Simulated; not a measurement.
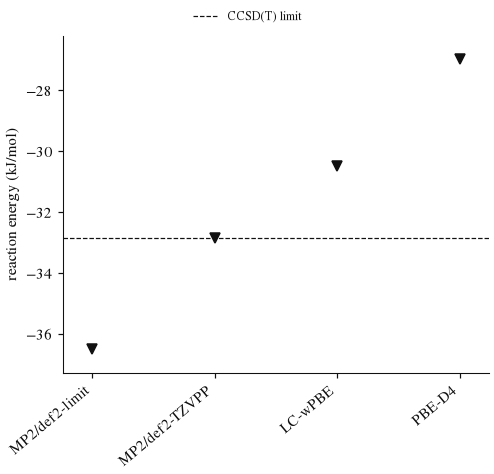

Electronic reaction energy of CH₇FSi₂ (C[SiH2][SiH2]F) + BGeH₅S (B[S][GeH3]) → CH₇BSSi (BS[SiH2]C) + GeSiH₅F (F[SiH2][GeH3]) (SMILES in brackets) at several levels (functionals in def2-TZVPP unless a basis is named), isolated molecules at PBE0-D4 triple-zeta geometries, minima by their frequencies, no zero-point or thermal terms. The line is frozen-core CCSD(T) at the basis limit (MP2 extrapolated from triple and quadruple zeta, plus CCSD(T) less MP2 in a smaller set). No dispersion term is added to LC-wPBE. The distance of MP2/def2-TZVPP to the limit includes basis error.

### What range do the values span, the line included?

From −36.5 kJ/mol (MP2/def2-limit) to −27.0 kJ/mol (PBE-D4).

### Give the values.

```tsv
level	kJ/mol	less CCSD(T) limit
MP2/def2-limit	−36.5	−3.7
MP2/def2-TZVPP	−32.8	0.0
LC-wPBE	−30.5	2.4
PBE-D4	−27.0	5.9
CCSD(T) limit	−32.9	0.0
```

Caveats: no scalar relativity up to krypton; outer-core shells are correlated without core-valence functions, which makes the correlated values less sure; one conformer of each flexible molecule.
